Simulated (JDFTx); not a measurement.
## Solvation calculation of AlH$_{3}$

System: AlH$_{3}$ (4 atoms in the cell).
Method: Kohn-Sham DFT of a periodic cell, RPBE, PseudoDojo-SR-PBE-0.5-standard, no spin polarisation (JDFTx 1.7.0 (patched build)).

The run did not end well.

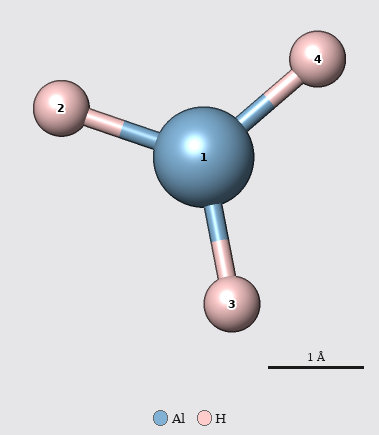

Fig. 1: The structure as given in the input (ball-and-stick view of the molecule without its box, seen on its broad side; atoms are numbered from 1 in the order of the input). An atom can appear more than once, as a periodic image. Bond lengths as drawn: Al–H 1.59 Å.

## Outcome

- outcome: not converged
- electrons treated: 6
- free energy: −104.6063 eV
- largest force (length of the vector): 0.475 eV/Å
- hardware: 1 thread of Arm Neoverse V1, 24 GiB of memory available, shared host
- wall time: 18 min
- peak memory: 0.64 GiB

## What went wrong

The run did not converge. Its last values are not results. Further notes kept with the run: electrons: none of the convergence criteria satisfied. Notes on the run: WARNING: the last solve of the electrons (or of bands or displaced states from it) ended unconverged. Points of doubt noted for this run: forces on coarse density grid.

## Input
```
lattice \
   22.6767134955     0.0000000000     0.0000000000 \
    0.0000000000    20.7869873709     0.0000000000 \
    0.0000000000     0.0000000000    22.6767134955
coords-type Cartesian
ion Al    11.9476045259    10.5574273512    11.5066367836 1
ion H     13.1182898601    11.8532126871    13.9419269160 1
ion H      9.3879704901     9.0131431432    11.7148847537 1
ion H     13.3378759602    10.8040366860     8.8632880316 1

ion-species pseudo/Al.upf
ion-species pseudo/H.upf
elec-cutoff 36
elec-ex-corr gga-x-rpbe gga-c-pbe
kpoint-folding 1 1 1
elec-n-bands 3
electronic-minimize nIterations 100 energyDiffThreshold 1e-06
fluid LinearPCM
pcm-variant SCCS_g09beta
fluid-solvent H2O
fluid-minimize nIterations 200 knormThreshold 1e-10
initial-state vacuum.$VAR
core-overlap-check none
forces-output-coords Cartesian

dump-name fluid.$VAR
dump End Ecomponents EigStats BandEigs Kpoints Forces
```

Command:
```bash
jdftx -c 1 -i fluid.in -o fluid.out
```

## Output
```
*************** JDFTx 1.7.0 (patched build) ***************

Input parsed successfully to the following command list (including defaults):
[... the input with its defaults ...]

---------- Setting up symmetries ----------

Found 16 point-group symmetries of the bravais lattice
Found 1 space-group symmetries with basis
Applied RMS atom displacement 0 bohrs to make symmetries exact.

---------- Initializing the Grid ----------
R =
[      22.6767            0            0  ]
[            0       20.787            0  ]
[            0            0      22.6767  ]
unit cell volume = 10689.4
G =
[   0.277077          0          0  ]
[          0   0.302265          0  ]
[          0          0   0.277077  ]
Minimum fftbox size, Smin = [  124  116  124  ]
Chosen fftbox size, S = [  126  120  126  ]

---------- Exchange Correlation functional ----------
Initialized LibXC exchange functional 'Hammer, Hansen, and Norskov'
Initialized LibXC correlation functional 'Perdew, Burke & Ernzerhof'

---------- Setting up pseudopotentials ----------
Width of ionic core gaussian charges (only for fluid interactions / plotting) set to 0.296192

Reading pseudopotential file 'pseudo/Al.upf':
  'Al' pseudopotential, 'PBE' functional
  Generated using ONCVPSP code by D. R. Hamann
  3 valence electrons, 2 orbitals, 6 projectors, 1001 radial grid points, with lMax = 2
    3S    l: 0   occupation:  2.0   eigenvalue: -0.284914
    3P    l: 1   occupation:  1.0   eigenvalue: -0.099668
  Core radius for overlap checks: 1.74 bohrs.

Reading pseudopotential file 'pseudo/H.upf':
  'H' pseudopotential, 'PBE' functional
  Generated using ONCVPSP code by D. R. Hamann
  1 valence electrons, 1 orbitals, 3 projectors, 1001 radial grid points, with lMax = 1
    1S    l: 0   occupation:  1.0   eigenvalue: -0.238602
  Core radius for overlap checks: 0.96 bohrs.

Initialized 2 species with 4 total atoms.

Folded 1 k-points by 1x1x1 to 1 k-points.

---------- Setting up k-points, bands, fillings ----------
No reducable k-points.
Computing the number of bands and number of electrons
Calculating initial fillings.
nElectrons:   6.000000   nBands: 3   nStates: 1

----- Setting up reduced wavefunction bases (one per k-point) -----
average nbasis = 110301.000 , ideal nbasis = 110280.703

---------- Setting up ewald sum ----------
Optimum gaussian width for ewald sums = 6.975104 bohr.
Real space sum over 891 unit cells with max indices [  4  5  4  ]
Reciprocal space sum over 2197 terms with max indices [  6  6  6  ]

---------- Allocating electronic variables ----------
Reading eigenvalues from 'vacuum.eigenvals'.
Initializing wave functions:  reading from 'vacuum.wfns'
----- createFluidSolver() ----- (Fluid-side solver setup)
   Initializing fluid molecule 'H2O'
     Initializing site 'O'
       Electron density: proportional to exp(-r/0.36935)*erfc((r-0.51523)/0.36823) with norm 6.826
       Charge density: gaussian nuclear width 0.478731 with net site charge 0.826
       Polarizability: cuspless exponential with width 0.32 and norm 3.73
       Hard sphere radius: 2.57003 bohrs
       Positions in reference frame:
         [ +0.000000 +0.000000 +0.000000 ]
     Initializing site 'H'
       Electron density: proportional to exp(-r/0.34641)*erfc((r-0)/0.390882) with norm 0.587
       Charge density: gaussian nuclear width 0.377945 with net site charge -0.413
       Polarizability: cuspless exponential with width 0.39 and norm 3.3
       Positions in reference frame:
         [ +0.000000 -1.441945 +1.122523 ]
         [ +0.000000 +1.441945 +1.122523 ]
     Net charge: 0   dipole magnitude: 0.927204
     Initializing spherical shell mfKernel with radius 2.61727 Bohr
     deltaS corrections:
       site 'O': -7.54299
       site 'H': -6.83917

Correction to mu due to finite nuclear width = -0.000309404
   Cavity determined by rhoMin: 0.0001  rhoMax: 0.0015
   Effective cavity tension: 7.06535e-06 Eh/bohr^2 and pressure: -2.71914e-06 Eh/bohr^3 to account for cavitation and dispersion.

-------- Electronic minimization -----------
	Linear fluid (dielectric constant: 78.4) occupying 0.933909 of unit cell:	Completed after 18 iterations at
ElecMinimize: Iter:   0  Etot: -3.810905526849872  |grad|_K:  6.759e-05  alpha:  1.000e+00
	Linear fluid (dielectric constant: 78.4) occupying 0.934356 of unit cell:	Completed after 13 iterations at
	Linear fluid (dielectric constant: 78.4) occupying 0.935034 of unit cell:	Completed after 18 iterations at
ElecMinimize: Iter:   1  Etot: -3.813717479298179  |grad|_K:  7.860e-05  alpha:  2.469e+00  linmin:  1.357e-01
	Linear fluid (dielectric constant: 78.4) occupying 0.934607 of unit cell:	Completed after 27 iterations at
	Linear fluid (dielectric constant: 78.4) occupying 0.934814 of unit cell:	Completed after 18 iterations at
ElecMinimize: Iter:   2  Etot: -3.815874205864134  |grad|_K:  9.882e-05  alpha:  1.321e+00  linmin: -9.989e-03
	Linear fluid (dielectric constant: 78.4) occupying 0.933453 of unit cell:	Completed after 30 iterations at
	Linear fluid (dielectric constant: 78.4) occupying 0.934042 of unit cell:	Completed after 23 iterations at
ElecMinimize: Iter:   3  Etot: -3.818990316597274  |grad|_K:  1.292e-04  alpha:  7.705e-01  linmin: -3.668e-03
	Linear fluid (dielectric constant: 78.4) occupying 0.931870 of unit cell:	Completed after 38 iterations at
	Linear fluid (dielectric constant: 78.4) occupying 0.933392 of unit cell:	Completed after 30 iterations at
ElecMinimize: Iter:   4  Etot: -3.821096550888933  |grad|_K:  1.572e-04  alpha:  2.663e-01  linmin: -2.889e-02
	Linear fluid (dielectric constant: 78.4) occupying 0.932125 of unit cell:	Completed after 37 iterations at
	Linear fluid (dielectric constant: 78.4) occupying 0.932608 of unit cell:	Completed after 24 iterations at
ElecMinimize: Iter:   5  Etot: -3.823197329338585  |grad|_K:  1.866e-04  alpha:  1.730e-01  linmin:  6.539e-03
	Linear fluid (dielectric constant: 78.4) occupying 0.931218 of unit cell:	Completed after 35 iterations at
	Linear fluid (dielectric constant: 78.4) occupying 0.932141 of unit cell:	Completed after 30 iterations at
ElecMinimize: Iter:   6  Etot: -3.823956056223534  |grad|_K:  2.023e-04  alpha:  6.356e-02  linmin: -1.318e-02
	Linear fluid (dielectric constant: 78.4) occupying 0.931546 of unit cell:	Completed after 29 iterations at
	Linear fluid (dielectric constant: 78.4) occupying 0.931517 of unit cell:	Completed after 5 iterations at
ElecMinimize: Iter:   7  Etot: -3.824962633404999  |grad|_K:  2.215e-04  alpha:  6.658e-02  linmin:  1.442e-02
	Linear fluid (dielectric constant: 78.4) occupying 0.930768 of unit cell:	Completed after 29 iterations at
	Linear fluid (dielectric constant: 78.4) occupying 0.931231 of unit cell:	Completed after 23 iterations at
ElecMinimize: Iter:   8  Etot: -3.825265337242279  |grad|_K:  2.333e-04  alpha:  2.573e-02  linmin:  2.170e-03
	Linear fluid (dielectric constant: 78.4) occupying 0.930938 of unit cell:	Completed after 22 iterations at
	Linear fluid (dielectric constant: 78.4) occupying 0.930845 of unit cell:	Completed after 14 iterations at
ElecMinimize: Iter:   9  Etot: -3.825850123610093  |grad|_K:  2.491e-04  alpha:  3.382e-02  linmin:  3.621e-03
	Linear fluid (dielectric constant: 78.4) occupying 0.930440 of unit cell:	Completed after 25 iterations at
	Linear fluid (dielectric constant: 78.4) occupying 0.930545 of unit cell:	Completed after 14 iterations at
[... 81 further cycles ...]
ElecMinimize: Iter:  91  Etot: -3.843698134155904  |grad|_K:  1.084e-04  alpha:  1.703e-02  linmin: -6.733e-04
	Linear fluid (dielectric constant: 78.4) occupying 0.929438 of unit cell:	Completed after 12 iterations at
	Linear fluid (dielectric constant: 78.4) occupying 0.929436 of unit cell:	Completed after 0 iterations at
ElecMinimize: Iter:  92  Etot: -3.843760169534312  |grad|_K:  1.072e-04  alpha:  1.585e-02  linmin:  2.760e-03
	Linear fluid (dielectric constant: 78.4) occupying 0.929476 of unit cell:	Completed after 9 iterations at
	Linear fluid (dielectric constant: 78.4) occupying 0.929482 of unit cell:	Completed after 1 iterations at
ElecMinimize: Iter:  93  Etot: -3.843827590368623  |grad|_K:  1.068e-04  alpha:  1.865e-02  linmin: -1.018e-03
	Linear fluid (dielectric constant: 78.4) occupying 0.929545 of unit cell:	Completed after 12 iterations at
	Linear fluid (dielectric constant: 78.4) occupying 0.929529 of unit cell:	Completed after 1 iterations at
ElecMinimize: Iter:  94  Etot: -3.843877595985246  |grad|_K:  1.071e-04  alpha:  1.372e-02  linmin:  5.919e-03
	Linear fluid (dielectric constant: 78.4) occupying 0.929589 of unit cell:	Completed after 5 iterations at
	Linear fluid (dielectric constant: 78.4) occupying 0.929629 of unit cell:	Completed after 9 iterations at
ElecMinimize: Iter:  95  Etot: -3.843938816872058  |grad|_K:  1.066e-04  alpha:  2.306e-02  linmin:  2.978e-02
	Linear fluid (dielectric constant: 78.4) occupying 0.929744 of unit cell:	Completed after 12 iterations at
	Linear fluid (dielectric constant: 78.4) occupying 0.929686 of unit cell:	Completed after 5 iterations at
ElecMinimize: Iter:  96  Etot: -3.843967534858546  |grad|_K:  1.078e-04  alpha:  1.120e-02  linmin:  6.815e-03
	Linear fluid (dielectric constant: 78.4) occupying 0.929753 of unit cell:	Completed after 3 iterations at
	Linear fluid (dielectric constant: 78.4) occupying 0.929787 of unit cell:	Completed after 3 iterations at
ElecMinimize: Iter:  97  Etot: -3.844027319093608  |grad|_K:  1.025e-04  alpha:  1.721e-02  linmin:  1.100e-03
	Linear fluid (dielectric constant: 78.4) occupying 0.929884 of unit cell:	Completed after 7 iterations at
	Linear fluid (dielectric constant: 78.4) occupying 0.929880 of unit cell:	Completed after 0 iterations at
ElecMinimize: Iter:  98  Etot: -3.844083611576208  |grad|_K:  9.900e-05  alpha:  1.644e-02  linmin: -2.992e-03
	Linear fluid (dielectric constant: 78.4) occupying 0.929966 of unit cell:	Completed after 5 iterations at
	Linear fluid (dielectric constant: 78.4) occupying 0.929979 of unit cell:	Completed after 0 iterations at
ElecMinimize: Iter:  99  Etot: -3.844147709863869  |grad|_K:  9.422e-05  alpha:  1.908e-02  linmin: -4.665e-03
	Linear fluid (dielectric constant: 78.4) occupying 0.930063 of unit cell:	Completed after 5 iterations at
	Linear fluid (dielectric constant: 78.4) occupying 0.930066 of unit cell:	Completed after 0 iterations at
ElecMinimize: Iter: 100  Etot: -3.844208941529759  |grad|_K:  9.016e-05  alpha:  1.972e-02  linmin: -4.423e-03
ElecMinimize: None of the convergence criteria satisfied after 100 iterations.
Setting wave functions to eigenvectors of Hamiltonian

# Ionic positions in cartesian coordinates:
ion Al  11.947604525899999  10.557427351199998  11.506636783600001 1
ion H  13.118289860100003  11.853212687099999  13.941926916000002 1
ion H   9.387970490100001   9.013143143199999  11.714884753700000 1
ion H  13.337875960200000  10.804036685999998   8.863288031600000 1

# Forces in Cartesian coordinates:
force Al  -0.000067303201701  -0.000682117045897  -0.000170096122675 1
force H   0.003427732153855   0.004068723924947   0.007352898362240 1
force H  -0.008267967329898  -0.004074101193418   0.000615792189255 1
force H   0.004034738280455   0.001044792953575  -0.008069842076656 1

# Energy components:
   A_diel =       -0.1161330960904365
   Eewald =        1.2980234583062742
       EH =        3.7049663880457571
     Eloc =       -9.3805814553752658
      Enl =        0.0298388413327391
      Exc =       -2.0859888859613687
 Exc_core =        0.2325334591764499
       KE =        2.4731323490360912
-------------------------------------
     Etot =       -3.8442089415297591

IonicMinimize: Iter:   0  Etot: -3.844208941529759  |grad|_K:  4.569e-03
IonicMinimize: None of the convergence criteria satisfied after 0 iterations.

#--- Lowdin population analysis ---
# oxidation-state Al +1.167
# oxidation-state H -0.343 -0.345 -0.344

Dumping 'fluid.eigStats' ...
	eMin: -0.292854 at state 0 ( [ +0.000000 +0.000000 +0.000000 ] spin 0 )
	HOMO: -0.215465 at state 0 ( [ +0.000000 +0.000000 +0.000000 ] spin 0 )
	mu  : unavailable
	LUMO: unavailable
	eMax: -0.215465 at state 0 ( [ +0.000000 +0.000000 +0.000000 ] spin 0 )
	HOMO-LUMO gap: unavailable
	Optical gap  : unavailable
WARNING: the last solve of the electrons (or of bands or displaced states from it) ended unconverged.
Done!
```
